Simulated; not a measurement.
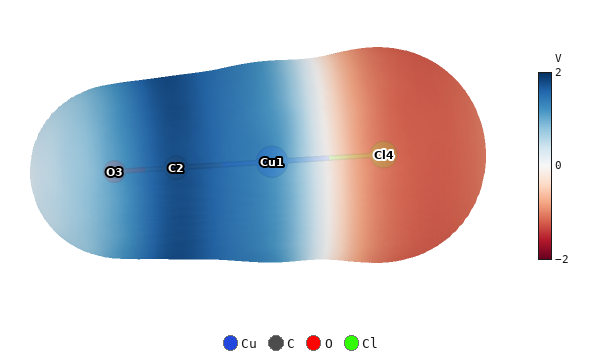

Figure 1: CClCuO (Cu(CO)Cl). The molecular electrostatic potential painted on the density surface at 0.002 e/bohr³, seen at a tilt; the colour scale runs from red (negative) to blue (positive).

Geometry: r2SCAN-D4/def2-TZVP; not at a stationary point (largest force 1.6 eV/Å).

Theory: RKS PBE0-D4/def2-TZVP.

### Which sites attract a positive test charge, and which a negative one?

A positive charge is drawn to the negative regions and a negative charge to the positive ones. The most negative region (about −1.2 V, or −28 kcal/mol for a unit charge) lies over Cl4, the most positive (about +1.8 V, or +42 kcal/mol for a unit charge) over C2.

Time and hardware: the PBE0-D4/def2-TZVP single point behind this (4 atoms in its input) took 2 s of wall time on 4 threads of Arm Neoverse V2. The host was shared, so the time is rough. The program was a development build.
